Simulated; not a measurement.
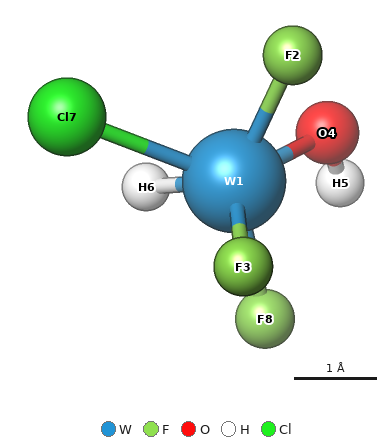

**Figure 1.** The input geometry (ball-and-stick view, seen at a tilt; atoms are numbered from 1 in the order of the input). Sticks mark near contacts.

## Molecular dynamics of WH2ClOF3 (part 1 of 2)

- system: WH2ClOF3
- method: RKS PBE/def2-SVP

It belongs to a series of runs on one base structure; here: dynamics from the start. Figures and captions count atoms from 1; the log counts them from 0 in places.

Input:
```yaml
crystal:
  periodic: [false, false, false]
  atoms:
    - { symbol: W, position_ang: [0.156931, 0.0177, 0.008668] }
    - { symbol: F, position_ang: [0.471351, 0.317872, 1.832301] }
    - { symbol: F, position_ang: [1.869898, -0.682516, -0.339647] }
    - { symbol: O, position_ang: [-0.662283, 1.720301, 0.217269] }
    - { symbol: H, position_ang: [-0.925139, 2.196015, -0.597277] }
    - { symbol: H, position_ang: [-1.33326, -0.291213, -0.734959] }
    - { symbol: Cl, position_ang: [-0.514539, -2.106348, 0.654743] }
    - { symbol: F, position_ang: [0.432742, 0.655289, -1.751099] }
basis:
  gaussian: { orbitals: def2-SVP }
hamiltonian:
  xc: pbe
md:
  timestep: 1.0
  n_steps: 100
  ensemble: nvt_langevin
  temperature: 2000.0
  initial_velocities: maxwell_boltzmann
  seed: 623364
  friction: 0.02
  temperature_schedule:
    - { n_steps: 25, end_temperature: 2000.0 }
    - { n_steps: 75, end_temperature: 6000.0 }
```

Run on 2 threads of Arm Neoverse V2, 24 GiB of memory available, shared host.

Run as:
```bash
dft run input.yaml --threads 2 --pin off --max-ram 3072MiB --backend cpu --events-out ev --progress --plain --runs-dir out
```

Output:
```
Engine: dft, aarch64-unknown-linux-gnu
Functional definition: PBE
  parameter kappa = 0.804
  parameter beta = 0.06672455060314922
  exchange = pbe_x(kappa = kappa, mu = beta*pi^2/3)
  correlation = pbe_c(beta = beta)
1205 factors; their error is unknown
mean field evaluation 1: about -24546.2829 eV, gradient 8.3e1 eV
mean field evaluation 2: about -24311.0060 eV, gradient 3.1e2 eV
mean field evaluation 4: about -24555.2737 eV, gradient 4.4e1 eV
mean field evaluation 8: about -24558.7008 eV, gradient 4.0e-1 eV
mean field evaluation 16: about -24558.6263 eV, gradient 1.7e-2 eV
mean field -24558.62634713 eV, -902.5128718223 hartree, gradient 4.2e-5 eV, S^2 0.000000; 0 other end points of the search recorded, 0 dependent functions left out
the calculation of the forces begins
reference -24558.62641607 eV, -902.5128743558 hartree; 34, 34 occupied and 82, 82 virtual orbitals, 1205 factors
md step     0: t =     0.00 fs  T =  1750.0 K (target 2000.0 K)  F+E_penalty+E_count = -24558.62634713 eV  E_kin = 1.809640 eV  (34 SCF iters)
these checks for a lower state are left out or cut short: starts, cluster_reference, orbital_swaps, neighbouring_geometries, increment
1205 factors; their error is unknown
mean field -24558.48712859 eV, -902.5077556352 hartree, gradient 1.7e-5 eV, S^2 0.000000; 0 other end points of the search recorded, 0 dependent functions left out
the calculation of the forces begins
reference -24558.48719727 eV, -902.5077581592 hartree; 34, 34 occupied and 82, 82 virtual orbitals, 1205 factors
md step     1: t =     1.00 fs  T =  1539.9 K (target 2000.0 K)  F+E_penalty+E_count = -24558.48712859 eV  E_kin = 1.592422 eV  (40 SCF iters)
[... from here on the SCF iterations and repeated set-up lines of each step are left out, up to the last step ...]
md step     2: t =     2.00 fs  T =  1203.6 K (target 2000.0 K)  F+E_penalty+E_count = -24558.23404311 eV  E_kin = 1.244657 eV  (33 SCF iters)
md step     3: t =     3.00 fs  T =  1158.9 K (target 2000.0 K)  F+E_penalty+E_count = -24558.07143276 eV  E_kin = 1.198346 eV  (32 SCF iters)
md step     4: t =     4.00 fs  T =  1250.8 K (target 2000.0 K)  F+E_penalty+E_count = -24558.04761383 eV  E_kin = 1.293403 eV  (32 SCF iters)
md step     5: t =     5.00 fs  T =  1342.3 K (target 2000.0 K)  F+E_penalty+E_count = -24558.06425776 eV  E_kin = 1.388086 eV  (31 SCF iters)
md step     6: t =     6.00 fs  T =  1231.5 K (target 2000.0 K)  F+E_penalty+E_count = -24557.95598720 eV  E_kin = 1.273472 eV  (39 SCF iters)
md step     7: t =     7.00 fs  T =  1104.0 K (target 2000.0 K)  F+E_penalty+E_count = -24557.69605132 eV  E_kin = 1.141641 eV  (33 SCF iters)
md step     8: t =     8.00 fs  T =   990.1 K (target 2000.0 K)  F+E_penalty+E_count = -24557.50446256 eV  E_kin = 1.023840 eV  (31 SCF iters)
md step     9: t =     9.00 fs  T =  1043.3 K (target 2000.0 K)  F+E_penalty+E_count = -24557.41705074 eV  E_kin = 1.078878 eV  (32 SCF iters)
md step    10: t =    10.00 fs  T =   797.5 K (target 2000.0 K)  F+E_penalty+E_count = -24557.32439046 eV  E_kin = 0.824632 eV  (32 SCF iters)
md step    11: t =    11.00 fs  T =   809.9 K (target 2000.0 K)  F+E_penalty+E_count = -24557.25677530 eV  E_kin = 0.837542 eV  (33 SCF iters)
md step    12: t =    12.00 fs  T =  1084.1 K (target 2000.0 K)  F+E_penalty+E_count = -24557.24586739 eV  E_kin = 1.121048 eV  (33 SCF iters)
md step    13: t =    13.00 fs  T =  1157.0 K (target 2000.0 K)  F+E_penalty+E_count = -24557.32223579 eV  E_kin = 1.196476 eV  (33 SCF iters)
md step    14: t =    14.00 fs  T =  1448.7 K (target 2000.0 K)  F+E_penalty+E_count = -24557.53275970 eV  E_kin = 1.498073 eV  (33 SCF iters)
md step    15: t =    15.00 fs  T =  1595.5 K (target 2000.0 K)  F+E_penalty+E_count = -24557.75709241 eV  E_kin = 1.649921 eV  (33 SCF iters)
md step    16: t =    16.00 fs  T =  1605.4 K (target 2000.0 K)  F+E_penalty+E_count = -24557.78780496 eV  E_kin = 1.660074 eV  (33 SCF iters)
md step    17: t =    17.00 fs  T =  1705.9 K (target 2000.0 K)  F+E_penalty+E_count = -24557.80042128 eV  E_kin = 1.764082 eV  (33 SCF iters)
md step    18: t =    18.00 fs  T =  1756.8 K (target 2000.0 K)  F+E_penalty+E_count = -24558.03889783 eV  E_kin = 1.816636 eV  (39 SCF iters)
md step    19: t =    19.00 fs  T =  1765.7 K (target 2000.0 K)  F+E_penalty+E_count = -24558.14777769 eV  E_kin = 1.825892 eV  (39 SCF iters)
md step    20: t =    20.00 fs  T =  2001.0 K (target 2000.0 K)  F+E_penalty+E_count = -24558.00560380 eV  E_kin = 2.069239 eV  (35 SCF iters)
md step    21: t =    21.00 fs  T =  1823.5 K (target 2000.0 K)  F+E_penalty+E_count = -24557.83647326 eV  E_kin = 1.885662 eV  (32 SCF iters)
md step    22: t =    22.00 fs  T =  1822.8 K (target 2000.0 K)  F+E_penalty+E_count = -24557.83854859 eV  E_kin = 1.884932 eV  (34 SCF iters)
md step    23: t =    23.00 fs  T =  1947.7 K (target 2000.0 K)  F+E_penalty+E_count = -24557.98920962 eV  E_kin = 2.014090 eV  (33 SCF iters)
md step    24: t =    24.00 fs  T =  2210.1 K (target 2000.0 K)  F+E_penalty+E_count = -24558.08812919 eV  E_kin = 2.285397 eV  (41 SCF iters)
md step    25: t =    25.00 fs  T =  1930.6 K (target 2000.0 K)  F+E_penalty+E_count = -24557.87928842 eV  E_kin = 1.996415 eV  (42 SCF iters)
md step    26: t =    26.00 fs  T =  1617.7 K (target 2026.7 K)  F+E_penalty+E_count = -24557.64975793 eV  E_kin = 1.672820 eV  (33 SCF iters)
md step    27: t =    27.00 fs  T =  1640.8 K (target 2080.0 K)  F+E_penalty+E_count = -24557.77555936 eV  E_kin = 1.696715 eV  (34 SCF iters)
md step    28: t =    28.00 fs  T =  1623.1 K (target 2133.3 K)  F+E_penalty+E_count = -24557.81391322 eV  E_kin = 1.678466 eV  (34 SCF iters)
md step    29: t =    29.00 fs  T =  1602.6 K (target 2186.7 K)  F+E_penalty+E_count = -24557.70471415 eV  E_kin = 1.657188 eV  (33 SCF iters)
md step    30: t =    30.00 fs  T =  1545.6 K (target 2240.0 K)  F+E_penalty+E_count = -24557.61309258 eV  E_kin = 1.598258 eV  (34 SCF iters)
md step    31: t =    31.00 fs  T =  1453.5 K (target 2293.3 K)  F+E_penalty+E_count = -24557.62787051 eV  E_kin = 1.503056 eV  (34 SCF iters)
md step    32: t =    32.00 fs  T =  1404.4 K (target 2346.7 K)  F+E_penalty+E_count = -24557.70673575 eV  E_kin = 1.452244 eV  (33 SCF iters)
md step    33: t =    33.00 fs  T =  1376.4 K (target 2400.0 K)  F+E_penalty+E_count = -24557.73367301 eV  E_kin = 1.423286 eV  (34 SCF iters)
md step    34: t =    34.00 fs  T =  1392.8 K (target 2453.3 K)  F+E_penalty+E_count = -24557.58499299 eV  E_kin = 1.440242 eV  (35 SCF iters)
md step    35: t =    35.00 fs  T =  1325.2 K (target 2506.7 K)  F+E_penalty+E_count = -24557.48199303 eV  E_kin = 1.370380 eV  (34 SCF iters)
md step    36: t =    36.00 fs  T =  1597.0 K (target 2560.0 K)  F+E_penalty+E_count = -24557.65216110 eV  E_kin = 1.651441 eV  (34 SCF iters)
md step    37: t =    37.00 fs  T =  1887.9 K (target 2613.3 K)  F+E_penalty+E_count = -24557.78938455 eV  E_kin = 1.952188 eV  (35 SCF iters)
md step    38: t =    38.00 fs  T =  1885.5 K (target 2666.7 K)  F+E_penalty+E_count = -24557.74984575 eV  E_kin = 1.949784 eV  (35 SCF iters)
md step    39: t =    39.00 fs  T =  1752.3 K (target 2720.0 K)  F+E_penalty+E_count = -24557.65904147 eV  E_kin = 1.811991 eV  (34 SCF iters)
md step    40: t =    40.00 fs  T =  1806.5 K (target 2773.3 K)  F+E_penalty+E_count = -24557.62622380 eV  E_kin = 1.868019 eV  (34 SCF iters)
md step    41: t =    41.00 fs  T =  1783.5 K (target 2826.7 K)  F+E_penalty+E_count = -24557.71938646 eV  E_kin = 1.844333 eV  (36 SCF iters)
md step    42: t =    42.00 fs  T =  1894.7 K (target 2880.0 K)  F+E_penalty+E_count = -24557.87231800 eV  E_kin = 1.959228 eV  (35 SCF iters)
md step    43: t =    43.00 fs  T =  1586.9 K (target 2933.3 K)  F+E_penalty+E_count = -24557.91397210 eV  E_kin = 1.641012 eV  (35 SCF iters)
md step    44: t =    44.00 fs  T =  1765.1 K (target 2986.7 K)  F+E_penalty+E_count = -24557.77080026 eV  E_kin = 1.825305 eV  (34 SCF iters)
md step    45: t =    45.00 fs  T =  1806.7 K (target 3040.0 K)  F+E_penalty+E_count = -24557.72413754 eV  E_kin = 1.868295 eV  (33 SCF iters)
md step    46: t =    46.00 fs  T =  1862.2 K (target 3093.3 K)  F+E_penalty+E_count = -24557.82527266 eV  E_kin = 1.925682 eV  (32 SCF iters)
md step    47: t =    47.00 fs  T =  1904.4 K (target 3146.7 K)  F+E_penalty+E_count = -24557.81972065 eV  E_kin = 1.969339 eV  (34 SCF iters)
md step    48: t =    48.00 fs  T =  2313.4 K (target 3200.0 K)  F+E_penalty+E_count = -24557.74748316 eV  E_kin = 2.392224 eV  (33 SCF iters)
md step    49: t =    49.00 fs  T =  2206.9 K (target 3253.3 K)  F+E_penalty+E_count = -24557.75850830 eV  E_kin = 2.282124 eV  (35 SCF iters)
md step    50: t =    50.00 fs  T =  2071.7 K (target 3306.7 K)  F+E_penalty+E_count = -24557.77477870 eV  E_kin = 2.142301 eV  (33 SCF iters)
md step    51: t =    51.00 fs  T =  2081.6 K (target 3360.0 K)  F+E_penalty+E_count = -24557.78026527 eV  E_kin = 2.152496 eV  (34 SCF iters)
md step    52: t =    52.00 fs  T =  1953.3 K (target 3413.3 K)  F+E_penalty+E_count = -24557.75938879 eV  E_kin = 2.019888 eV  (33 SCF iters)
md step    53: t =    53.00 fs  T =  2025.0 K (target 3466.7 K)  F+E_penalty+E_count = -24557.73999248 eV  E_kin = 2.093979 eV  (34 SCF iters)
md step    54: t =    54.00 fs  T =  2557.9 K (target 3520.0 K)  F+E_penalty+E_count = -24557.74816627 eV  E_kin = 2.645103 eV  (34 SCF iters)
md step    55: t =    55.00 fs  T =  2397.8 K (target 3573.3 K)  F+E_penalty+E_count = -24557.73940143 eV  E_kin = 2.479507 eV  (33 SCF iters)
md step    56: t =    56.00 fs  T =  2444.8 K (target 3626.7 K)  F+E_penalty+E_count = -24557.75546239 eV  E_kin = 2.528108 eV  (34 SCF iters)
md step    57: t =    57.00 fs  T =  2602.2 K (target 3680.0 K)  F+E_penalty+E_count = -24557.76454257 eV  E_kin = 2.690932 eV  (33 SCF iters)
md step    58: t =    58.00 fs  T =  2416.5 K (target 3733.3 K)  F+E_penalty+E_count = -24557.68435583 eV  E_kin = 2.498869 eV  (33 SCF iters)
md step    59: t =    59.00 fs  T =  2469.5 K (target 3786.7 K)  F+E_penalty+E_count = -24557.56301351 eV  E_kin = 2.553615 eV  (33 SCF iters)
md step    60: t =    60.00 fs  T =  2160.2 K (target 3840.0 K)  F+E_penalty+E_count = -24557.48207194 eV  E_kin = 2.233857 eV  (32 SCF iters)
md step    61: t =    61.00 fs  T =  2382.0 K (target 3893.3 K)  F+E_penalty+E_count = -24557.41859723 eV  E_kin = 2.463179 eV  (33 SCF iters)
md step    62: t =    62.00 fs  T =  2225.6 K (target 3946.7 K)  F+E_penalty+E_count = -24557.34986709 eV  E_kin = 2.301448 eV  (33 SCF iters)
md step    63: t =    63.00 fs  T =  2624.3 K (target 4000.0 K)  F+E_penalty+E_count = -24557.25761487 eV  E_kin = 2.713731 eV  (36 SCF iters)
md step    64: t =    64.00 fs  T =  2530.5 K (target 4053.3 K)  F+E_penalty+E_count = -24557.18712952 eV  E_kin = 2.616740 eV  (33 SCF iters)
md step    65: t =    65.00 fs  T =  2619.5 K (target 4106.7 K)  F+E_penalty+E_count = -24557.16039723 eV  E_kin = 2.708748 eV  (33 SCF iters)
md step    66: t =    66.00 fs  T =  2412.7 K (target 4160.0 K)  F+E_penalty+E_count = -24557.12514531 eV  E_kin = 2.494892 eV  (40 SCF iters)
md step    67: t =    67.00 fs  T =  2457.3 K (target 4213.3 K)  F+E_penalty+E_count = -24556.97975382 eV  E_kin = 2.541057 eV  (39 SCF iters)
md step    68: t =    68.00 fs  T =  2156.1 K (target 4266.7 K)  F+E_penalty+E_count = -24556.75345266 eV  E_kin = 2.229604 eV  (39 SCF iters)
md step    69: t =    69.00 fs  T =  2013.7 K (target 4320.0 K)  F+E_penalty+E_count = -24556.58500263 eV  E_kin = 2.082363 eV  (35 SCF iters)
md step    70: t =    70.00 fs  T =  1874.3 K (target 4373.3 K)  F+E_penalty+E_count = -24556.50187420 eV  E_kin = 1.938207 eV  (35 SCF iters)
md step    71: t =    71.00 fs  T =  1853.5 K (target 4426.7 K)  F+E_penalty+E_count = -24556.56252353 eV  E_kin = 1.916636 eV  (35 SCF iters)
md step    72: t =    72.00 fs  T =  1932.9 K (target 4480.0 K)  F+E_penalty+E_count = -24556.75899546 eV  E_kin = 1.998824 eV  (38 SCF iters)
md step    73: t =    73.00 fs  T =  1994.7 K (target 4533.3 K)  F+E_penalty+E_count = -24556.95635453 eV  E_kin = 2.062712 eV  (40 SCF iters)
md step    74: t =    74.00 fs  T =  2042.4 K (target 4586.7 K)  F+E_penalty+E_count = -24557.02355789 eV  E_kin = 2.111965 eV  (41 SCF iters)
md step    75: t =    75.00 fs  T =  1751.5 K (target 4640.0 K)  F+E_penalty+E_count = -24557.01528038 eV  E_kin = 1.811242 eV  (41 SCF iters)
md step    76: t =    76.00 fs  T =  1750.4 K (target 4693.3 K)  F+E_penalty+E_count = -24557.08605566 eV  E_kin = 1.810041 eV  (42 SCF iters)
md step    77: t =    77.00 fs  T =  2100.8 K (target 4746.7 K)  F+E_penalty+E_count = -24557.16349839 eV  E_kin = 2.172432 eV  (42 SCF iters)
md step    78: t =    78.00 fs  T =  1985.7 K (target 4800.0 K)  F+E_penalty+E_count = -24557.09475044 eV  E_kin = 2.053372 eV  (40 SCF iters)
md step    79: t =    79.00 fs  T =  2199.8 K (target 4853.3 K)  F+E_penalty+E_count = -24556.91334918 eV  E_kin = 2.274736 eV  (33 SCF iters)
md step    80: t =    80.00 fs  T =  2125.2 K (target 4906.7 K)  F+E_penalty+E_count = -24556.93206760 eV  E_kin = 2.197644 eV  (34 SCF iters)
md step    81: t =    81.00 fs  T =  2265.5 K (target 4960.0 K)  F+E_penalty+E_count = -24557.00097403 eV  E_kin = 2.342707 eV  (35 SCF iters)
md step    82: t =    82.00 fs  T =  2348.1 K (target 5013.3 K)  F+E_penalty+E_count = -24556.88604010 eV  E_kin = 2.428170 eV  (35 SCF iters)
md step    83: t =    83.00 fs  T =  2088.6 K (target 5066.7 K)  F+E_penalty+E_count = -24556.75138224 eV  E_kin = 2.159730 eV  (51 SCF iters)
md step    84: t =    84.00 fs  T =  2216.2 K (target 5120.0 K)  F+E_penalty+E_count = -24556.74387462 eV  E_kin = 2.291681 eV  (34 SCF iters)
md step    85: t =    85.00 fs  T =  1872.6 K (target 5173.3 K)  F+E_penalty+E_count = -24556.81166121 eV  E_kin = 1.936380 eV  (33 SCF iters)
md step    86: t =    86.00 fs  T =  1907.7 K (target 5226.7 K)  F+E_penalty+E_count = -24556.84213874 eV  E_kin = 1.972712 eV  (34 SCF iters)
md step    87: t =    87.00 fs  T =  1520.2 K (target 5280.0 K)  F+E_penalty+E_count = -24556.66242980 eV  E_kin = 1.572024 eV  (41 SCF iters)
md step    88: t =    88.00 fs  T =  1599.2 K (target 5333.3 K)  F+E_penalty+E_count = -24556.40112577 eV  E_kin = 1.653732 eV  (39 SCF iters)
md step    89: t =    89.00 fs  T =  1318.9 K (target 5386.7 K)  F+E_penalty+E_count = -24556.31050048 eV  E_kin = 1.363841 eV  (40 SCF iters)
md step    90: t =    90.00 fs  T =  1469.1 K (target 5440.0 K)  F+E_penalty+E_count = -24556.13096494 eV  E_kin = 1.519203 eV  (41 SCF iters)
md step    91: t =    91.00 fs  T =  1593.2 K (target 5493.3 K)  F+E_penalty+E_count = -24555.92416881 eV  E_kin = 1.647457 eV  (33 SCF iters)
md step    92: t =    92.00 fs  T =  1521.9 K (target 5546.7 K)  F+E_penalty+E_count = -24555.93665912 eV  E_kin = 1.573787 eV  (41 SCF iters)
md step    93: t =    93.00 fs  T =  2220.5 K (target 5600.0 K)  F+E_penalty+E_count = -24556.20492120 eV  E_kin = 2.296133 eV  (39 SCF iters)
md step    94: t =    94.00 fs  T =  2737.4 K (target 5653.3 K)  F+E_penalty+E_count = -24556.51272005 eV  E_kin = 2.830682 eV  (38 SCF iters)
md step    95: t =    95.00 fs  T =  2706.3 K (target 5706.7 K)  F+E_penalty+E_count = -24556.71815372 eV  E_kin = 2.798549 eV  (39 SCF iters)
md step    96: t =    96.00 fs  T =  3250.2 K (target 5760.0 K)  F+E_penalty+E_count = -24556.81667193 eV  E_kin = 3.360923 eV  (39 SCF iters)
md step    97: t =    97.00 fs  T =  3601.5 K (target 5813.3 K)  F+E_penalty+E_count = -24556.77187249 eV  E_kin = 3.724200 eV  (41 SCF iters)
md step    98: t =    98.00 fs  T =  4315.1 K (target 5866.7 K)  F+E_penalty+E_count = -24556.81646951 eV  E_kin = 4.462133 eV  (41 SCF iters)
md step    99: t =    99.00 fs  T =  4615.5 K (target 5920.0 K)  F+E_penalty+E_count = -24556.94050442 eV  E_kin = 4.772800 eV  (42 SCF iters)
these checks for a lower state are left out or cut short: starts, cluster_reference, orbital_swaps, neighbouring_geometries, increment
1205 factors; their error is unknown
mean field -24556.98748691 eV, -902.4526448201 hartree, gradient 1.7e-5 eV, S^2 0.000000; 0 other end points of the search recorded, 0 dependent functions left out
the calculation of the forces begins
reference -24556.98755579 eV, -902.4526473511 hartree; 34, 34 occupied and 82, 82 virtual orbitals, 1205 factors
1205 factors; their error is unknown
mean field evaluation 864: about -24556.8253 eV, gradient 1.1e1 eV
mean field -24556.98748691 eV, -902.4526448201 hartree, gradient 1.7e-5 eV, S^2 0.000000; 2 other end points of the search recorded, 0 dependent functions left out
the calculation of the forces begins
reference -24556.98755579 eV, -902.4526473511 hartree; 34, 34 occupied and 82, 82 virtual orbitals, 1205 factors
md step   100: t =   100.00 fs  T =  4473.7 K (target 5973.3 K)  F+E_penalty+E_count = -24556.98748691 eV  E_kin = 4.626173 eV  (49 SCF iters)
```

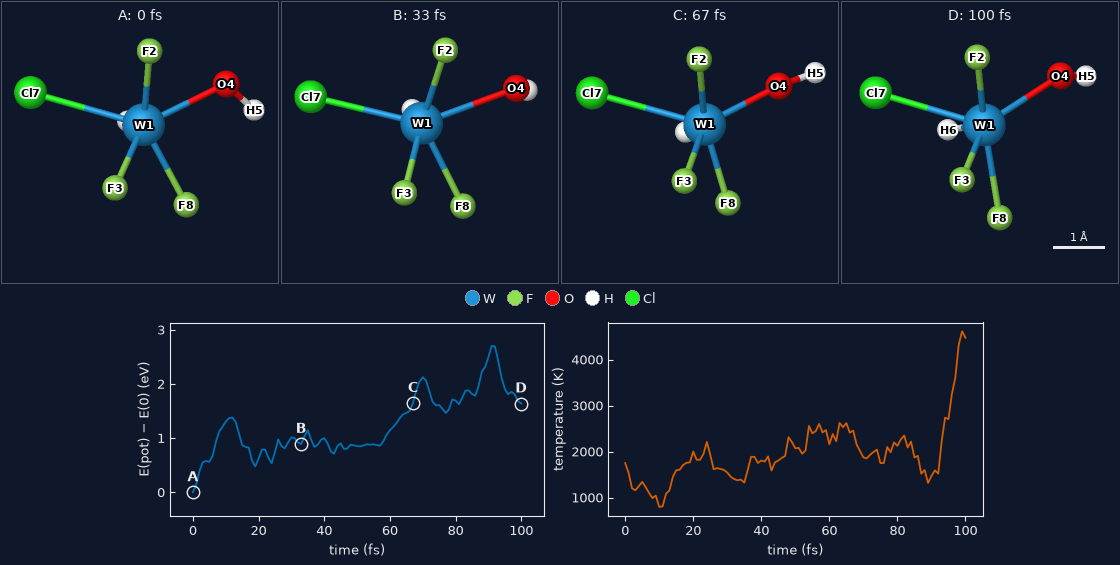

**Figure 2.** Frames of the molecular dynamics (ball-and-stick, seen at a tilt) above the curves, on which the letters mark them. The trajectory kept here has 101 frames over 100 fs. The temperature starts at 1750 K, ranges from 797 to 4616 K and averages 2311 K over the second half. The potential energy ends 1.639 eV above its first value. After an unweighted best fit of the last frame on the first, the root-mean-square displacement is 0.36 Å.

Time and hardware: the PBE/def2-SVP dynamics run behind this (8 atoms in its input) needed 4.2 min on 2 threads of Arm Neoverse V2. The machine was shared, and the program was a development build.
